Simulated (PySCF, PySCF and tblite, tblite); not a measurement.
# C₈H₇B: a path driven as rotation about a bond, and NMR exchange, part 2 of 2

PySCF and tblite. Atoms count from 0. The steps go on from the part before.

## 11. Shieldings, end: PBE0/pcSseg-1

What the job is given:

```
{"job": {"kind": "nmr", "xc": "PBE0", "basis": "pcSseg-1", "pop": false}, "charge": 0, "multiplicity": 1}
C     -0.141737     3.252071     0.597455
C     -0.187204     2.079683     0.322939
B     -0.245306     0.609180    -0.022666
C      1.013437    -0.116308    -0.416508
C      2.028215    -0.691036    -0.733116
C      3.238246    -1.380672    -1.115138
C     -1.570142    -0.140885     0.023619
C     -2.265723    -1.249392    -0.097385
C     -3.062729    -0.049910     0.267517
H     -0.103943     4.275846     0.837083
H      4.091591    -0.972588    -0.572983
H      3.408901    -1.250987    -2.184347
H      3.152767    -2.446053    -0.899752
H     -2.323773    -2.292908    -0.292766
H     -3.437742     0.056105     1.280199
H     -3.698830     0.416689    -0.477327
```

The log of the run:

```text
coarse grid: 14120 points
cycle   1  E = -333.1376923255  dE =  1.390e+00  |g| = 5.040e-01  |ddm| = 3.988e+00
cycle   2  E = -333.0743142581  dE =  6.338e-02  |g| = 7.014e-01  |ddm| = 1.231e+00
cycle   3  E = -333.1885838879  dE = -1.143e-01  |g| = 2.890e-01  |ddm| = 7.434e-01
cycle   4  E = -333.2097652473  dE = -2.118e-02  |g| = 3.293e-02  |ddm| = 2.208e-01
cycle   5  E = -333.2099728422  dE = -2.076e-04  |g| = 1.718e-02  |ddm| = 4.062e-02
cycle   6  E = -333.2100400931  dE = -6.725e-05  |g| = 5.897e-03  |ddm| = 1.701e-02
cycle   7  E = -333.2100485492  dE = -8.456e-06  |g| = 1.594e-03  |ddm| = 5.831e-03
final grid: 138480 points
cycle   8  E = -333.2655395984  dE = -3.566e-05  |g| = 7.408e-03  |ddm| = 4.627e-02
cycle   9  E = -333.2655321303  dE =  7.468e-06  |g| = 9.261e-03  |ddm| = 1.433e-02
cycle  10  E = -333.2655523811  dE = -2.025e-05  |g| = 2.493e-03  |ddm| = 8.120e-03
cycle  11  E = -333.2655539817  dE = -1.601e-06  |g| = 4.796e-04  |ddm| = 2.158e-03
cycle  12  E = -333.2655540219  dE = -4.018e-08  |g| = 2.549e-04  |ddm| = 4.960e-04
cycle  13  E = -333.2655540367  dE = -1.485e-08  |g| = 8.225e-05  |ddm| = 2.174e-04
cycle  14  E = -333.2655540386  dE = -1.818e-09  |g| = 1.707e-05  |ddm| = 8.109e-05
cycle  15  E = -333.2655540386  dE = -6.673e-11  |g| = 7.963e-06  |ddm| = 1.854e-05
converged SCF energy = -333.2655540386

GIAO shielding tensors (ppm)
atom      isotropic    diamagn.    paramagn.     s11        s22        s33       span
  0 C       69.807     261.535    -191.728     10.072     23.159    176.189    166.117
  1 C       85.276     254.218    -168.942    -15.705    -14.537    286.071    301.776
  2 B       68.726     197.390    -128.664     29.899     50.205    126.073     96.174
  3 C       86.257     254.159    -167.902     -8.433      2.344    264.859    273.291
  4 C       50.893     276.220    -225.327    -17.626      3.664    166.641    184.268
  5 C      179.207     252.161     -72.954    171.972    173.210    192.440     20.468
  6 C       56.334     247.395    -191.061    -90.575     63.878    195.698    286.273
  7 C       33.492     256.012    -222.520   -113.383     31.515    182.344    295.728
  8 C      177.645     255.904     -78.259    136.196    150.066    246.674    110.478
  9 H       28.177      33.383      -5.206     24.638     25.397     34.495      9.856
 10 H       29.297      27.417       1.880     24.421     27.783     35.688     11.267
 11 H       29.332      27.350       1.982     24.932     27.488     35.576     10.644
 12 H       29.384      29.026       0.358     24.324     27.836     35.992     11.668
 13 H       22.972      32.248      -9.276     18.214     24.753     25.949      7.734
 14 H       30.583      30.597      -0.015     25.755     26.900     39.093     13.338
 15 H       30.564      30.386       0.178     25.711     26.934     39.047     13.337
```

It took 26 s on 1 thread of INTEL XEON PLATINUM 8581C at 2.10GHz, shared host; peak memory 0.89 GiB.

Key values: HOMO -7.22 eV, LUMO -2.56 eV; dipole 1.67 D.

## 12. Single-point energy, minimum 1: PBE0/pcSseg-1

What the job is given:

```
{"job": {"kind": "sp", "xc": "PBE0", "basis": "pcSseg-1", "pop": false}, "charge": 0, "multiplicity": 1}
C     -0.195978     3.281106     0.404194
C     -0.219340     2.097112     0.182591
B     -0.255576     0.611206    -0.095821
C      1.017937    -0.119967    -0.426586
C      2.044906    -0.701627    -0.685435
C      3.270954    -1.396614    -1.000722
C     -1.576405    -0.139141    -0.036838
C     -2.383434    -1.102922    -0.415646
C     -2.959397    -0.180746     0.593148
H     -0.174026     4.314307     0.601639
H      3.992223    -1.256747    -0.195019
H      3.695826    -0.994713    -1.921010
H      3.084381    -2.462884    -1.131008
H     -2.611799    -1.909812    -1.068873
H     -3.040699    -0.499857     1.626496
H     -3.722556     0.533857     0.300577
```

The log of the run:

```text
coarse grid: 14120 points
cycle   1  E = -333.1389133589  dE =  1.391e+00  |g| = 4.992e-01  |ddm| = 3.979e+00
cycle   2  E = -333.0811858813  dE =  5.773e-02  |g| = 6.833e-01  |ddm| = 1.211e+00
cycle   3  E = -333.1884141028  dE = -1.072e-01  |g| = 2.882e-01  |ddm| = 7.284e-01
cycle   4  E = -333.2094760439  dE = -2.106e-02  |g| = 3.246e-02  |ddm| = 2.203e-01
cycle   5  E = -333.2096930800  dE = -2.170e-04  |g| = 1.508e-02  |ddm| = 4.036e-02
cycle   6  E = -333.2097448185  dE = -5.174e-05  |g| = 5.390e-03  |ddm| = 1.560e-02
cycle   7  E = -333.2097516048  dE = -6.786e-06  |g| = 1.697e-03  |ddm| = 5.282e-03
final grid: 138480 points
cycle   8  E = -333.2651035081  dE = -3.373e-05  |g| = 7.700e-03  |ddm| = 4.361e-02
cycle   9  E = -333.2650926452  dE =  1.086e-05  |g| = 1.018e-02  |ddm| = 1.495e-02
cycle  10  E = -333.2651172685  dE = -2.462e-05  |g| = 2.673e-03  |ddm| = 8.654e-03
cycle  11  E = -333.2651190880  dE = -1.820e-06  |g| = 4.624e-04  |ddm| = 2.235e-03
cycle  12  E = -333.2651191235  dE = -3.552e-08  |g| = 2.623e-04  |ddm| = 4.927e-04
cycle  13  E = -333.2651191391  dE = -1.560e-08  |g| = 8.655e-05  |ddm| = 2.278e-04
cycle  14  E = -333.2651191411  dE = -2.040e-09  |g| = 1.729e-05  |ddm| = 8.741e-05
cycle  15  E = -333.2651191412  dE = -6.651e-11  |g| = 7.840e-06  |ddm| = 1.854e-05
converged SCF energy = -333.2651191412
```

Run time: 12 s. Hardware: 1 thread of INTEL XEON PLATINUM 8581C at 2.10GHz, shared host; peak memory 0.64 GiB.

This run: HOMO -7.18 eV, LUMO -2.46 eV; dipole 1.59 D.

**Single-point energy, saddle of leg 2: PBE0/pcSseg-1**

What the job is given:

```
{"job": {"kind": "sp", "xc": "PBE0", "basis": "pcSseg-1", "pop": false}, "charge": 0, "multiplicity": 1}
C     -0.144684     3.239689     0.822137
C     -0.185014     2.069534     0.537490
B     -0.240979     0.601252     0.181783
C      1.021322    -0.124070    -0.200665
C      2.039878    -0.697503    -0.507343
C      3.253919    -1.385422    -0.879701
C     -1.568732    -0.143936     0.208055
C     -2.295374    -1.207713    -0.051480
C     -3.034877    -0.089494     0.588335
H     -0.109750     4.261080     1.072267
H      4.096889    -0.997886    -0.306929
H      3.450711    -1.228098    -1.940743
H      3.156542    -2.455580    -0.695043
H     -2.399495    -2.183249    -0.461479
H     -3.312752    -0.161045     1.634563
H     -3.727606     0.502442    -0.001246
```

The log of the run:

```text
coarse grid: 14120 points
cycle   1  E = -333.1379481743  dE =  1.390e+00  |g| = 5.035e-01  |ddm| = 3.987e+00
cycle   2  E = -333.0750516024  dE =  6.290e-02  |g| = 6.999e-01  |ddm| = 1.229e+00
cycle   3  E = -333.1887012057  dE = -1.136e-01  |g| = 2.889e-01  |ddm| = 7.422e-01
cycle   4  E = -333.2098667909  dE = -2.117e-02  |g| = 3.290e-02  |ddm| = 2.208e-01
cycle   5  E = -333.2100756186  dE = -2.088e-04  |g| = 1.699e-02  |ddm| = 4.062e-02
cycle   6  E = -333.2101413147  dE = -6.570e-05  |g| = 5.860e-03  |ddm| = 1.688e-02
cycle   7  E = -333.2101496392  dE = -8.325e-06  |g| = 1.604e-03  |ddm| = 5.805e-03
final grid: 138480 points
cycle   8  E = -333.2655083477  dE = -3.509e-05  |g| = 7.415e-03  |ddm| = 4.529e-02
cycle   9  E = -333.2655005275  dE =  7.820e-06  |g| = 9.342e-03  |ddm| = 1.430e-02
cycle  10  E = -333.2655211215  dE = -2.059e-05  |g| = 2.510e-03  |ddm| = 8.151e-03
cycle  11  E = -333.2655227420  dE = -1.620e-06  |g| = 4.806e-04  |ddm| = 2.166e-03
cycle  12  E = -333.2655227822  dE = -4.024e-08  |g| = 2.562e-04  |ddm| = 4.962e-04
cycle  13  E = -333.2655227972  dE = -1.501e-08  |g| = 8.228e-05  |ddm| = 2.178e-04
cycle  14  E = -333.2655227990  dE = -1.821e-09  |g| = 1.713e-05  |ddm| = 8.133e-05
cycle  15  E = -333.2655227991  dE = -6.617e-11  |g| = 7.898e-06  |ddm| = 1.845e-05
converged SCF energy = -333.2655227991
```

Run time: 12 s. Hardware: 1 thread of INTEL XEON PLATINUM 8581C at 2.10GHz, shared host; peak memory 0.65 GiB.

This run: HOMO -7.22 eV, LUMO -2.55 eV; dipole 1.66 D.

## 13. The path in numbers

What the job is given:

```
{"job": {"smiles": "C#CB(C#CC)C1=CC1", "charge": 0, "mult": 1, "motion": "rotation", "what": "aryl or vinyl borane", "atoms": [2, 6], "drives": [{"terms": [["t", [1, 2, 6, 7], 0.25], ["t", [1, 2, 6, 8], 0.25], ["t", [3, 2, 6, 7], 0.25], ["t", [3, 2, 6, 8], 0.25]], "by": 180, "n": 12}], "study": "path", "level": {"kind": "nmr", "xc": "PBE0", "basis": "pcSseg-1"}, "fields": [60, 800, 900], "first": 0, "seed": 160, "kind": "path"}, "charge": 0, "multiplicity": 1}
C     -0.283936     3.446222    -0.709168
C     -0.309726     2.256697    -0.518980
B     -0.330984     0.763077    -0.280150
C      0.956986    -0.014215    -0.293620
C      1.990070    -0.641224    -0.304616
C      3.224546    -1.390132    -0.321053
C     -1.660242     0.064782    -0.026453
C     -2.950768     0.104867     0.218221
C     -2.376263    -1.261997     0.127488
H     -0.265177     4.485367    -0.873353
H      3.940300    -0.940248     0.367653
H      3.650502    -1.373481    -1.324740
H      3.048439    -2.425280    -0.027517
H     -3.841960     0.650964     0.413261
H     -2.567169    -1.865184    -0.753708
H     -2.244903    -1.849358     1.030542
```

The log of the run:

```text
stationary points (kcal/mol above the start)
  n  kind          group   xTB      DFT    lowest mode
  0  minimum      C1       0.00     0.00     -17.1
  1  saddle       C1       0.69     1.97     -47.2
  2  intermediate C1      -0.00     0.40      -8.6
  3  saddle       C1       0.04     0.14     -15.2
  4  minimum      C1       0.05     0.12     -23.6

GFN2-xTB energies: T/K, barrier G, reaction G (kcal/mol), k forward, k back (1/s)
 150.00     0.81     0.11   1.72e+11    2.5e+11
 200.00     0.95     0.13   2.86e+11   3.94e+11
 250.00     1.11     0.15   3.91e+11   5.24e+11
 298.15     1.28     0.16   4.84e+11   6.36e+11
 350.00     1.46     0.18   5.74e+11   7.45e+11
 400.00     1.64     0.20   6.54e+11    8.4e+11
 500.00     2.03     0.23   7.97e+11   1.01e+12

PBE0/pcSseg-1 + D3(BJ) energies: T/K, barrier G, reaction G (kcal/mol), k forward, k back (1/s)
 150.00     2.09     0.18   2.85e+09   5.22e+09
 200.00     2.23     0.20   1.49e+10   2.45e+10
 250.00     2.39     0.22   4.06e+10   6.27e+10
 298.15     2.56     0.23    7.8e+10   1.15e+11
 350.00     2.74     0.25   1.29e+11   1.85e+11
 400.00     2.92     0.27   1.85e+11   2.59e+11
 500.00     3.31     0.30   3.07e+11   4.17e+11
```

Barriers by level (kcal/mol; entropies in cal/(mol K)). Zero-point and thermal terms come from xTB in every row. ΔG‡ leaves symmetry out; the rate counts one path and all 2 saddles; effective ΔG‡, where given, is the barrier that would give that rate by Eyring's equation alone:

```tsv
level	ΔE‡	with zero-point	ΔH‡	ΔS‡	ΔG‡ (298 K)	ΔE of reaction	k at 298 K (1/s)	effective ΔG‡
GFN2-xTB	0.69	0.50	-0.01	-4.3	1.28	0.05	4.8e+11	1.51
PBE0/pcSseg-1 + D3(BJ)	1.97	1.78	1.27	-4.3	2.56	0.12	7.8e+10	2.59
```

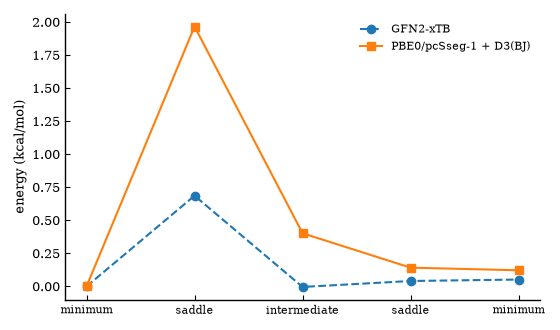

The xTB stationary points, at both levels.

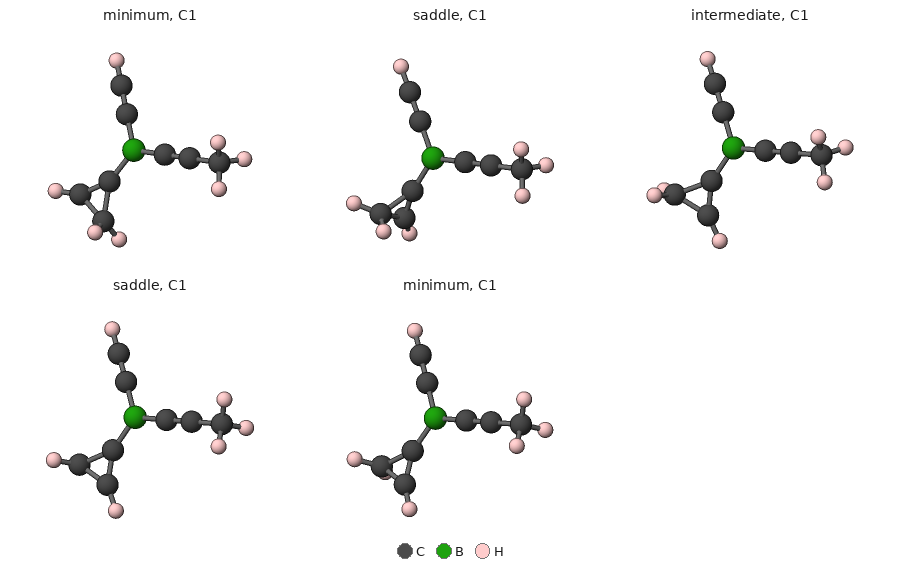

The stationary points in order.

Sites that the driver pairs across this motion, and where their lines would merge (no couplings; faster rotations or exchange between molecules can average them sooner):

```tsv
nucleus	sites: shielding (ppm)	proton frequency (MHz)	spread (Hz)	coalescence (K)	lines at 298 K
¹³C	C4: 54.0; C4 (end): 50.9	900	694	42	–
¹³C	C0: 66.9; C0 (end): 69.8	900	666	42	–
¹³C	C1: 87.1; C1 (end): 85.3	900	405	41	–
¹³C	C3: 84.7; C3 (end): 86.3	900	344	41	–
¹³C	C7: 34.4; C7 (end): 33.5	900	206	below 40	–
¹H	H9: 27.98; H9 (end): 28.18	900	181	below 40	–
¹³C	C8: 177.3; C8 (end): 177.6	900	79	below 40	–
¹³C	C6: 56.0; C6 (end): 56.3	900	77	below 40	–
```

Rows that set an atom against itself at the end compare its shielding in the two forms.

## 14. Outcome

The summary covers parts 1 to 2.

| quantity | value |
| --- | --- |
| barrier (PBE0/pcSseg-1 + D3(BJ)) | ΔE‡ 2.0, ΔG‡(298 K) 2.6 kcal/mol |
| barrier (GFN2-xTB) | ΔE‡ 0.7 kcal/mol |
| rate at 298 K | 7.8e+10 s⁻¹ |
| end of the path | 0.1 kcal/mol from the start |

**Reading.** DFT puts the top 2.0 kcal/mol above the start (xTB: 0.7); the rate from the DFT barrier is 7.8e+10 s⁻¹ at 298 K. An error of 1.4 kcal/mol changes that rate tenfold. It was not proven that each saddle links the two ends. A minimum keeps an imaginary mode.

Hardware for the timed runs behind this: one thread of Intel Xeon Platinum 8581C. The machines were shared with other jobs.
